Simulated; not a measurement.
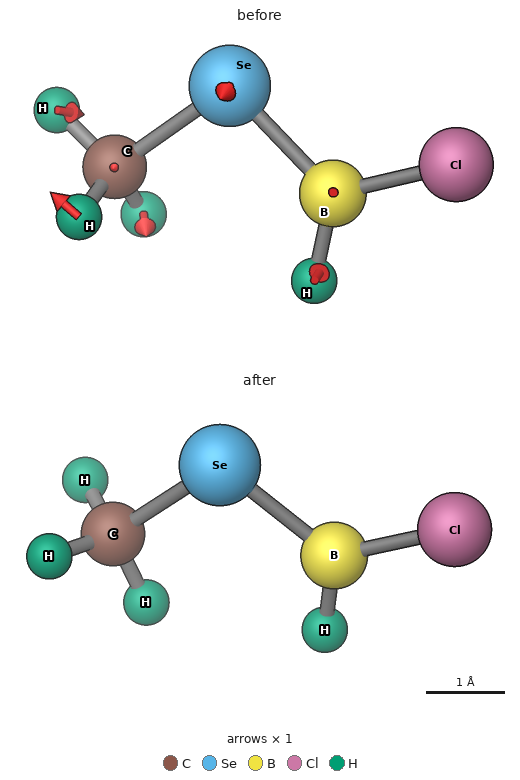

The structure of CH4BClSe before (top) and after (bottom) a relaxation, at one scale. The red arrows give the displacements, at their true length.

Style: ball-and-stick. Shown at a tilt.

The start comes from PBE-D4/def2-SVP.

Method: RKS PBE0-D4/def2-TZVP. (force threshold 0.005 eV/Å; at most 150 steps)

### Summarise the run.

Over 20 accepted moves (27 points after the start) the energy falls by 3.63 kJ/mol. The largest force component goes from 0.55 to 0.0045 eV/Å. The line search rejected the trial steps at points 2, 6, 8, 13, 16, 22, 24 of the run, counted from 0. An H atom moves most after the best rigid fit: 0.54 Å. Largest moves by element: H 0.54 Å, Se 0.42 Å, B 0.10 Å, C 0.09 Å, Cl 0.04 Å. Among the contacts that change: C–Se 1.974 → 1.951 Å, B–H 1.212 → 1.191 Å, C–H 1.105 → 1.088 Å, B–Se 1.919 → 1.903 Å. Among other motions, groups turn about C–Se by about 45°. The run took 76 s on 4 threads of Arm Neoverse V1, on a shared host.
